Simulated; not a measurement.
## Molecular dynamics, with input and output: CH₅FO₂Si (part 2 of 2)

CH₅FO₂Si, SMILES OC[SiH](O)F; RKS r2SCAN/6-31G*. The geometry comes from this level: PBE0-D4/def2-TZVP.

Geometry of the input (Å):
```
O  -1.0766  -0.9398  -0.9029
C  -0.3132  -0.9392  0.3092
Si 0.5513  0.7185  0.4467
O  1.4050  1.0049  -0.9116
F  -0.6328  1.7914  0.5901
H  -1.8145  -0.3340  -0.7903
H  0.4188  -1.7457  0.2126
H  -0.9345  -1.1826  1.1804
H  1.4634  0.9015  1.5942
H  1.0164  0.6737  -1.7254
```

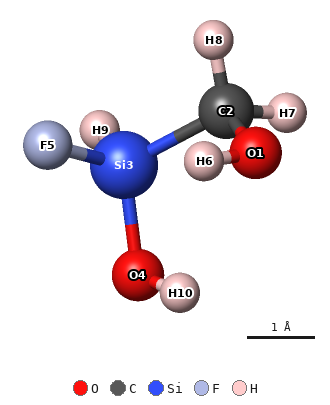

The geometry at step 22 of the log (ball-and-stick view, seen at a tilt; atoms are numbered from 1 in the order of the input).

## Output, continued
```
md step    49: t =    49.00 fs  T =   191.2 K  F+E_penalty+E_count = -15804.08571975 eV  E_kin = 0.197673 eV  conserved = -15803.88804639 eV  (29 SCF iters)
these checks for a lower state are left out or cut short: starts, cluster_reference, orbital_swaps, neighbouring_geometries, increment
995 factors; their error is unknown
mean field -15804.08274618 eV, -580.7893285299 hartree, gradient 1.7e-5 eV, S^2 0.000000; 0 other end points of the search recorded, 0 dependent functions left out
the calculation of the forces begins
reference -15804.08275544 eV, -580.7893288705 hartree; 25, 25 occupied and 64, 64 virtual orbitals, 995 factors
995 factors; their error is unknown
mean field evaluation 416: about -15804.0827 eV, gradient 1.2e-3 eV
mean field -15804.08274618 eV, -580.7893285299 hartree, gradient 1.7e-5 eV, S^2 0.000000; 1 other end points of the search recorded, 0 dependent functions left out
the calculation of the forces begins
reference -15804.08275544 eV, -580.7893288705 hartree; 25, 25 occupied and 64, 64 virtual orbitals, 995 factors
md step    50: t =    50.00 fs  T =   188.9 K  F+E_penalty+E_count = -15804.08274618 eV  E_kin = 0.195370 eV  conserved = -15803.88737571 eV  (27 SCF iters)
Total energy: -15804.08275544 eV, -580.7893288705 hartree
Atom 0 at    -1.104514    -0.994579    -0.914486 Å, force     1.447977    -0.806145    -0.217221 eV/Å
Atom 1 at    -0.338009    -0.947070     0.331495 Å, force    -0.905073     0.011345    -0.029792 eV/Å
Atom 2 at     0.545539     0.707640     0.418993 Å, force     0.239812     0.527840     0.065350 eV/Å
Atom 3 at     1.466083     1.065423    -0.920092 Å, force    -0.117227    -0.034797     0.914310 eV/Å
Atom 4 at    -0.623967     1.816481     0.626834 Å, force     0.068833    -0.274712    -0.283957 eV/Å
Atom 5 at    -1.943928    -0.552895    -0.842179 Å, force    -0.628312     0.556771     0.593726 eV/Å
Atom 6 at     0.312298    -1.844814     0.364335 Å, force    -0.210279     0.384565    -0.225916 eV/Å
Atom 7 at    -1.021368    -1.035241     1.208606 Å, force     0.249021    -0.045070    -0.255137 eV/Å
Atom 8 at     1.390114     0.861840     1.637375 Å, force     0.143902    -0.100014    -0.249216 eV/Å
Atom 9 at     1.175158     0.717117    -1.764958 Å, force    -0.288653    -0.219781    -0.312147 eV/Å
Dipole moment:    -0.204242    -0.317584     0.006178 e Å
```

## Trajectory as extended XYZ (Å, eV, eV/Å), 10 of the 51 frames kept, from step=0 to step=50
```
10
Properties=species:S:1:pos:R:3:forces:R:3 step=0 time_fs=0.0 energy=-15804.19915 temperature=300.0
O    -1.0766   -0.9398   -0.9029    0.2188  -0.3204  -0.5279
C    -0.3132   -0.9392    0.3092    0.1466   0.1164   0.2883
Si    0.5513    0.7185    0.4467    0.0381  -0.1914   0.3144
O     1.4050    1.0049   -0.9116    0.5359   0.2179  -0.1185
F    -0.6328    1.7914    0.5901   -0.4179   0.3121   0.0498
H    -1.8145   -0.3340   -0.7903   -0.3052   0.2929   0.1663
H     0.4188   -1.7457    0.2126    0.0315  -0.1398  -0.0621
H    -0.9345   -1.1826    1.1804   -0.1235  -0.0929   0.1421
H     1.4634    0.9015    1.5942    0.0935  -0.0133   0.0454
H     1.0164    0.6737   -1.7254   -0.2178  -0.1815  -0.2977
10
Properties=species:S:1:pos:R:3:forces:R:3 step=6 time_fs=6.0 energy=-15804.06555 temperature=172.6
O    -1.1029   -0.9691   -0.9051    0.8632  -0.9381  -0.3056
C    -0.3114   -0.9285    0.2867    0.2000   0.4831   1.0737
Si    0.5684    0.7144    0.4557   -0.8638   0.2498  -0.2894
O     1.4073    1.0171   -0.9218    0.5776   0.3063   0.2920
F    -0.6383    1.7937    0.5925    0.0377  -0.0253  -0.0703
H    -1.7393   -0.2587   -0.8554   -0.4917   0.5738   0.2306
H     0.4566   -1.7243    0.3241   -0.5739  -0.1304  -0.5341
H    -0.9247   -1.0463    1.2052   -0.0634  -0.3150  -0.2145
H     1.3400    0.8633    1.6993    0.4829  -0.0097  -0.0621
H     1.0040    0.6929   -1.7340   -0.1687  -0.1945  -0.1202
10
Properties=species:S:1:pos:R:3:forces:R:3 step=11 time_fs=11.0 energy=-15804.02037 temperature=130.8
O    -1.1194   -0.9997   -0.9115   -0.2200   1.4093   0.3472
C    -0.3076   -0.9098    0.2891   -0.3550  -0.1435   0.1032
Si    0.5752    0.7130    0.4607   -0.0932   0.7213   0.3228
O     1.4171    1.0310   -0.9290   -0.0097  -0.0455   0.0500
F    -0.6430    1.7956    0.5937    0.3081  -0.2693  -0.0730
H    -1.6814   -0.1738   -0.8666    0.4703  -1.1301  -0.1985
H     0.3764   -1.7565    0.2961    0.0807  -0.2650  -0.1607
H    -0.9343   -1.0054    1.1836   -0.2505  -0.2997   0.2280
H     1.3620    0.8325    1.7796   -0.1505  -0.0530  -1.0823
H     0.9715    0.6776   -1.7271    0.2197   0.0754   0.4632
10
Properties=species:S:1:pos:R:3:forces:R:3 step=17 time_fs=17.0 energy=-15804.00406 temperature=114.9
O    -1.1336   -1.0218   -0.9131    0.9621   0.1287   0.3740
C    -0.3139   -0.8976    0.2971   -0.9201  -1.5505  -0.2281
Si    0.5807    0.7190    0.4670   -0.7352   0.5085  -1.5950
O     1.4308    1.0485   -0.9310   -0.0902  -0.0053   0.9266
F    -0.6434    1.7935    0.5941    0.3836  -0.2754   0.0460
H    -1.6234   -0.2047   -0.9312   -0.8479   0.7075  -0.2149
H     0.2823   -1.8238    0.2273    0.3028   0.4545   0.3733
H    -0.9792   -1.0360    1.1797    0.2136   0.0048  -0.0808
H     1.3943    0.7896    1.6361    0.7822   0.1956   0.8219
H     0.9583    0.6478   -1.6692   -0.0510  -0.1684  -0.4229
10
Properties=species:S:1:pos:R:3:forces:R:3 step=22 time_fs=22.0 energy=-15804.07125 temperature=177.7
O    -1.1363   -1.0289   -0.9094   -0.0146   0.9160  -0.2759
C    -0.3381   -0.9150    0.2997   -0.4851  -0.0761  -0.3759
Si    0.5806    0.7287    0.4615    0.3760  -0.1622  -0.1520
O     1.4390    1.0611   -0.9223   -0.5247  -0.4304   0.0260
F    -0.6387    1.7882    0.5950    0.2021   0.0183   0.1821
H    -1.6823   -0.2152   -1.0233    0.3490  -0.5757   0.3846
H     0.2864   -1.8030    0.2459    0.4794  -0.0711   0.1139
H    -0.9807   -1.0702    1.1706   -0.2086   0.0195   0.3734
H     1.5513    0.7948    1.6170   -0.4929   0.1472  -0.3262
H     0.9721    0.6138   -1.6580    0.3195   0.2146   0.0501
10
Properties=species:S:1:pos:R:3:forces:R:3 step=28 time_fs=28.0 energy=-15804.03830 temperature=146.4
O    -1.1330   -1.0292   -0.9086   -0.2235   0.2742  -0.6538
C    -0.3776   -0.9406    0.2990    0.6863   0.7655   0.7349
Si    0.5833    0.7381    0.4521   -0.1732  -0.9124  -0.0136
O     1.4411    1.0700   -0.9089   -0.1908  -0.4183  -0.6580
F    -0.6300    1.7827    0.5991   -0.1047   0.4284   0.2314
H    -1.7468   -0.2643   -1.0371    0.6635  -0.5555   0.6756
H     0.3774   -1.7540    0.2969   -0.4890   0.0715  -0.2627
H    -1.0029   -1.1008    1.2070    0.0768  -0.0039  -0.2964
H     1.6106    0.8452    1.5329   -0.4473   0.0762   0.0716
H     1.0548    0.6080   -1.6803    0.2020   0.2742   0.1709
10
Properties=species:S:1:pos:R:3:forces:R:3 step=33 time_fs=33.0 energy=-15804.03297 temperature=142.8
O    -1.1270   -1.0320   -0.9156    0.7963  -0.7060  -0.0919
C    -0.3983   -0.9465    0.3101    1.2728   1.1264   0.0434
Si    0.5839    0.7381    0.4437   -1.2950  -0.9953  -0.6018
O     1.4410    1.0724   -0.9042    0.3812   0.0325  -0.1863
F    -0.6238    1.7834    0.6056   -0.2581   0.5115   0.1346
H    -1.7450   -0.3123   -0.9142   -0.8229   0.8264   0.0282
H     0.3701   -1.7136    0.2853    0.0044  -0.5997  -0.1091
H    -1.0158   -1.1277    1.1903   -0.3006  -0.0888   0.2514
H     1.5561    0.9100    1.4838    0.4482   0.0493   0.9578
H     1.1501    0.6418   -1.7101   -0.2264  -0.1563  -0.4262
10
Properties=species:S:1:pos:R:3:forces:R:3 step=39 time_fs=39.0 energy=-15804.01388 temperature=124.5
O    -1.1166   -1.0340   -0.9250   -0.8605   1.5962   0.7680
C    -0.3911   -0.9338    0.3282    0.9727  -0.8792  -0.2047
Si    0.5736    0.7280    0.4307    0.0630  -0.1328   1.0176
O     1.4461    1.0727   -0.9078    0.2161  -0.2437  -0.5639
F    -0.6207    1.7924    0.6154   -0.2450   0.2653  -0.0879
H    -1.8107   -0.3365   -0.7703    0.4408  -0.8252  -0.7393
H     0.3204   -1.7814    0.2540   -0.1076   0.2607   0.3235
H    -1.0648   -1.1639    1.1845    0.3237   0.2736  -0.1744
H     1.5405    0.9806    1.6104   -0.6563  -0.4008  -0.7721
H     1.2270    0.6837   -1.7733   -0.1469   0.0860   0.4333
10
Properties=species:S:1:pos:R:3:forces:R:3 step=44 time_fs=44.0 energy=-15804.08637 temperature=191.6
O    -1.1130   -1.0189   -0.9233    0.5039   0.1944   0.3619
C    -0.3644   -0.9355    0.3382   -0.1655  -0.2112  -0.9863
Si    0.5636    0.7176    0.4268   -0.6370   0.2012  -0.3507
O     1.4546    1.0706   -0.9160    0.1043  -0.0999   0.3720
F    -0.6214    1.8037    0.6224   -0.1166  -0.0426  -0.2498
H    -1.8745   -0.4436   -0.7925   -0.3131   0.2429  -0.0918
H     0.2698   -1.8139    0.2944    0.5417  -0.1830   0.0840
H    -1.0513   -1.1355    1.1586   -0.1456   0.2191   0.5094
H     1.4099    0.9525    1.5873    0.5143  -0.1756   0.3245
H     1.2394    0.7142   -1.7850   -0.2864  -0.1453   0.0268
10
Properties=species:S:1:pos:R:3:forces:R:3 step=50 time_fs=50.0 energy=-15804.08275 temperature=188.9
O    -1.1045   -0.9946   -0.9145    1.4480  -0.8061  -0.2172
C    -0.3380   -0.9471    0.3315   -0.9051   0.0113  -0.0298
Si    0.5455    0.7076    0.4190    0.2398   0.5278   0.0654
O     1.4661    1.0654   -0.9201   -0.1172  -0.0348   0.9143
F    -0.6240    1.8165    0.6268    0.0688  -0.2747  -0.2840
H    -1.9439   -0.5529   -0.8422   -0.6283   0.5568   0.5937
H     0.3123   -1.8448    0.3643   -0.2103   0.3846  -0.2259
H    -1.0214   -1.0352    1.2086    0.2490  -0.0451  -0.2551
H     1.3901    0.8618    1.6374    0.1439  -0.1000  -0.2492
H     1.1752    0.7171   -1.7650   -0.2887  -0.2198  -0.3121
```

## Summary

- outcome: finished
- mean temperature over the second half: 153 K
- trajectory: 50 steps, 50 fs
- ensemble: nve
- temperature in the input: 300 K
- time step: 1 fs
- potential energy (last step): −15804.0828 eV
- SCF solution under orbital rotations (last step): stable
- largest force (length of the vector) (last step): 1.671 eV/Å
- dipole moment (last step): 1.81 D
- hardware: 4 CPU threads, shared host
- wall time: 56 s (CPU time 3.3 min)
- peak memory: 0.47 GiB

So short a trajectory is not equilibrated.
